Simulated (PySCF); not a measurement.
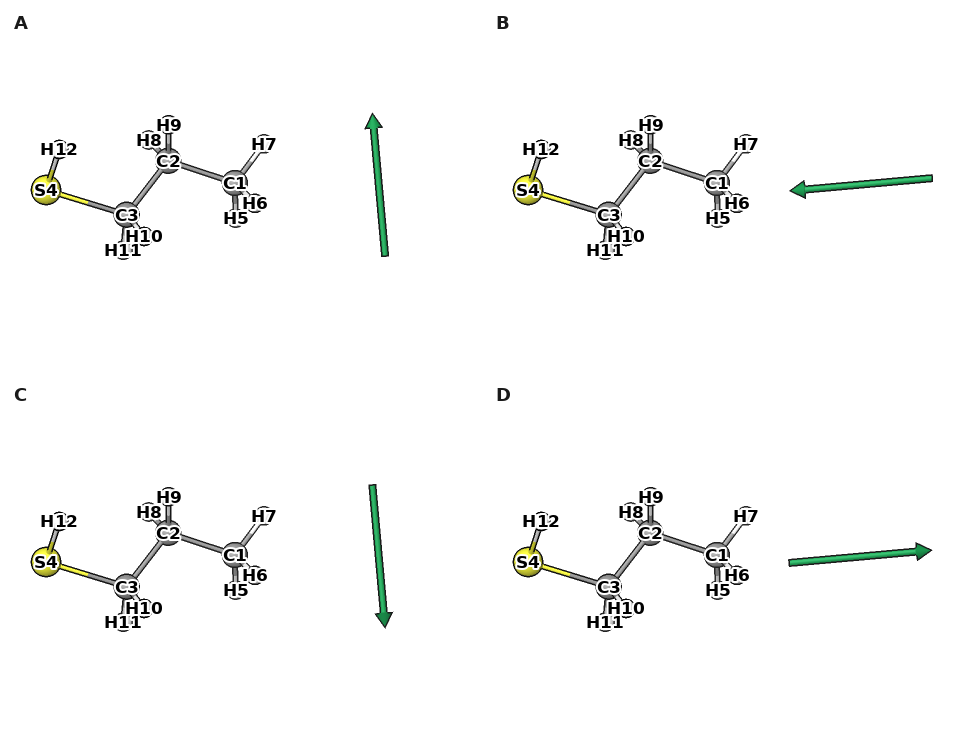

The same molecule four times, each with an arrow. The computed structure is the end point of a GFN2-xTB optimisation. No frequency run is at hand to confirm it as a minimum. Level of theory: CAM-B3LYP/def2-SVPD, gas phase (PySCF 2.14.0).

Question: Which arrow points along the dipole moment, from the negative to the positive end?

Answer: D. The dipole moment is 1.82 D; it points from the side of S4 to the side of H7 (the outermost atoms at the two ends).

Cost: the TDDFT CAM-B3LYP/def2-SVPD run behind this (12 atoms in its input) took 14 s (wall time) on one thread (processor not recorded).
